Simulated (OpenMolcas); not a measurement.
**How methods differ on Si2H5Cl (SMILES [SiH3][SiH2]Cl)**

Si2H5Cl has 8 atoms, charge 0, and is taken as a singlet. As SMILES, `[SiH3][SiH2]Cl`. The shape is that of a PBE0-D4/def2-TZVP optimisation.

```
atom    x (Å)    y (Å)    z (Å)
  Si  -0.7065   0.8818  -0.3903
  Si   0.5734  -0.9388   0.3259
  Cl   2.4316  -0.2529   0.9080
   H  -2.0530   0.4101  -0.8130
   H  -0.0343   1.5407  -1.5400
   H  -0.8545   1.8557   0.7221
   H  -0.0418  -1.6228   1.4914
   H   0.7772  -1.9309  -0.7599
```

Quantity: the vertical energy of the triplet above the singlet, in eV. The values are calculated.

| level | kind | program | value (eV) | less CCSD(T)/cc-pVDZ | CPU time (all runs) |
| --- | --- | --- | --- | --- | --- |
| HF/cc-pVDZ | Hartree–Fock | OpenMolcas | 6.25 | +0.05 | 32 s |
| PBE/cc-pVDZ | GGA | OpenMolcas | 5.42 | -0.78 | 2.2 min |
| revPBE/cc-pVDZ | GGA | OpenMolcas | 5.44 | -0.76 | 2.4 min |
| M06-L/cc-pVDZ | meta-GGA | OpenMolcas | 5.84 | -0.36 | 3.2 min |
| BHLYP/cc-pVDZ | global hybrid | OpenMolcas | 6.17 | -0.03 | 2.3 min |
| M06-2X/cc-pVDZ | hybrid meta-GGA | OpenMolcas | 6.01 | -0.19 | 2.6 min |
| PBE0/cc-pVDZ | global hybrid | OpenMolcas | 5.75 | -0.45 | 2.3 min |
| CCSD(T)/cc-pVDZ, open shells restricted | coupled cluster or CI | OpenMolcas | 6.20 | 0.00 | 95 s |

Differences are taken from CCSD(T)/cc-pVDZ, open shells restricted for orientation; it has basis-set and higher-order errors of its own. The values span 5.42 to 6.25 eV. A triplet this far above the singlet is often a Rydberg-like or dissociative state; sets without diffuse functions put Rydberg states too high. The upper state's dipole differs much between rows, so they may not all be the same state. Times are those of the runs behind each value, whatever else they computed, on shared processors: orders of magnitude only.

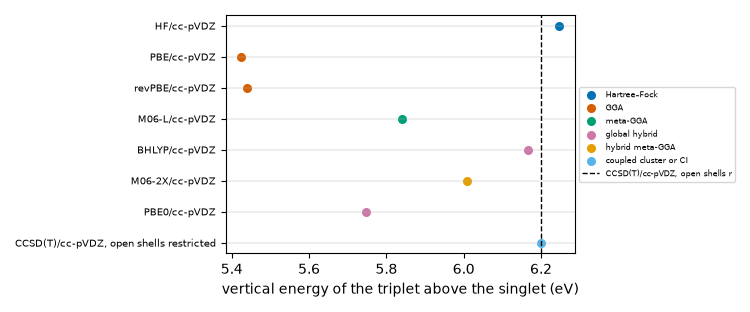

The values of the table, level by level.
